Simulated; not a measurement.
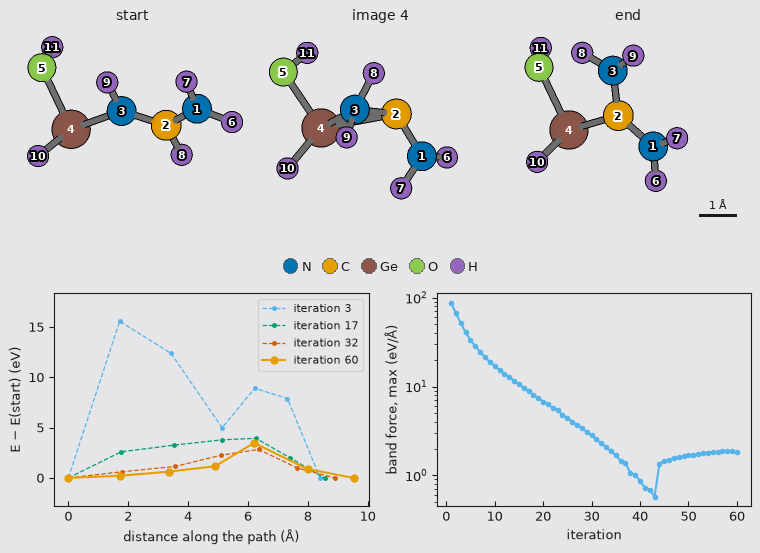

A nudged-elastic-band calculation for CH$_{6}$GeN$_{2}$O. Images are numbered from 0 (start) to 6 (end). The plot follows the band through its iterations. Style: ball-and-stick. Shown at a tilt.

Method: RKS PBE-D4/def2-SVP. Set-up: 5 movable images; climbing image; force threshold 0.03 eV/Å; iteration limit 60; optimiser L-BFGS; largest step 0.02 Å; starting path through a guess of the saddle point.

**Judge this run.**

The result isn't final. The band hadn't converged when the run stopped after 60 iterations. The largest component of the band force went from 88 to 1.8 eV/Å. The barrier read from it is provisional: over the last two iterations the highest image moved from 3.35 eV to 3.48 eV. The step length is far from the usual. The first iteration put the highest image at 23.00 eV. The energy climbs by 3.48 eV to image 4 and then falls by 3.49 eV, so the end point sits at −0.02 eV.

Run time: the PBE-D4/def2-SVP path search behind this (11 atoms in its input) lasted 11 min of wall time on 2 threads of AMD EPYC 7R43 (Zen 3), with a peak memory of 0.18 GiB. The host was shared, so the time is rough. The program was a development build.
